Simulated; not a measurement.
**FGeHO (SMILES [OH][Ge][F]): density, localisation and related maps**

Input file:

```
crystal:
  periodic: [false, false, false]
  atoms:
    - { symbol: O, position_ang: [-0.8416, 0.3042, -0.6024] }
    - { symbol: Ge, position_ang: [-0.2435, -0.4608, 0.843] }
    - { symbol: F, position_ang: [1.3531, -1.0348, 0.5039] }
    - { symbol: H, position_ang: [-0.2125, 1.1311, -0.7647] }
basis:
  gaussian: { orbitals: def2-SVP }
hamiltonian:
  xc: r2scan
relax:
  f_tol: 0.015
  max_steps: 40
output:
  orbitals: {}
```

Launched as:

```sh
dft run input.yaml --threads 1 --pin off --max-ram 2048MiB --backend cpu --events-out ev --progress --plain --runs-dir out
```

The fields are those of the relaxed geometry.

The calculation used RKS r2SCAN/def2-SVP.

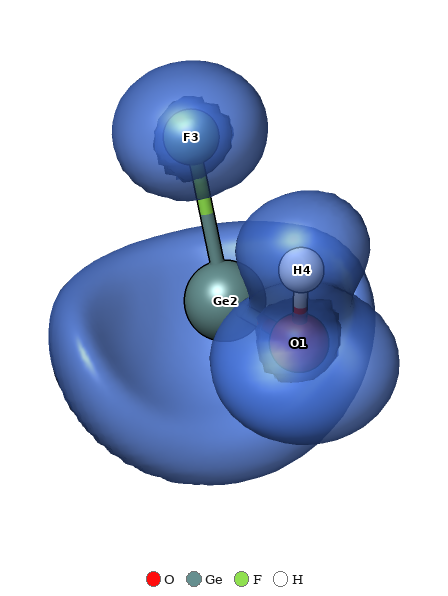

Figure 1. Isosurface of the electron localisation function at 0.75 (blue), seen at an oblique angle. Only the valence region is drawn (cores and ρ < 0.01 e/Å³ removed).

Describe the localisation domains.

The ELF exceeds this value in one lobe on Ge, pointing away from the bonds (lone pairs), one region wrapped around F (its valence shell) and one joined region spread over several atoms (H, O), in which their bonds and any lone pairs are merged.


Ge–F (1.77 Å): the ELF peaks at about 0.80 in the valence shell of F, 0.5 Å from its nucleus, and is about 0.20 at the midpoint. Ge–O (1.78 Å): the ELF peaks at about 0.85 in the valence shell of O, 0.6 Å from its nucleus, and is about 0.30 at the midpoint.

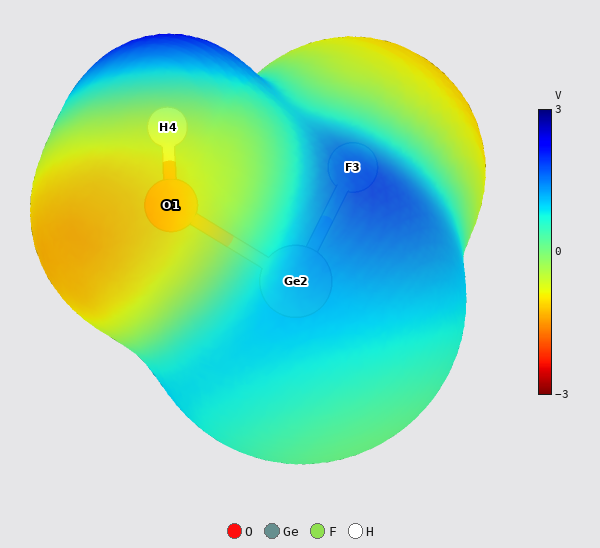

Figure 2. The electrostatic potential painted on the density surface at 0.002 e/bohr³, seen at a tilt; red is negative and blue positive.

Which sites attract a positive test charge, and which a negative one?

A positive charge is drawn to the negative regions and a negative charge to the positive ones. The most negative region (about −1.4 V) lies over O1, the most positive (about +2.3 V) over H4. O1 is a likely acceptor of a hydrogen bond.

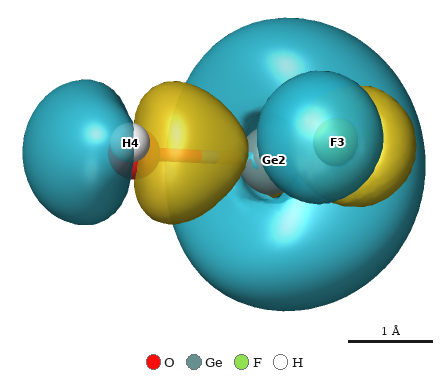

Figure 3. The HOMO at ±0.08 Å⁻³ᐟ² (yellow and cyan are the two phases), seen from one side.

What is the character of this orbital?

Its weight (Hirshfeld) is mainly on Ge2 (about 60 %), O1 (about 20 %) and F3 (about 15 %); it is symmetric in the molecular plane (an in-plane orbital: σ, lone-pair or in-plane π type). Its energy is −7.30 eV.

Run time: the r2SCAN/def2-SVP relaxation behind this (4 atoms in its input) needed 24 s (wall time) on one thread of Arm Neoverse V1, with a peak memory of 0.13 GiB. The host was shared, and the program was a development build.
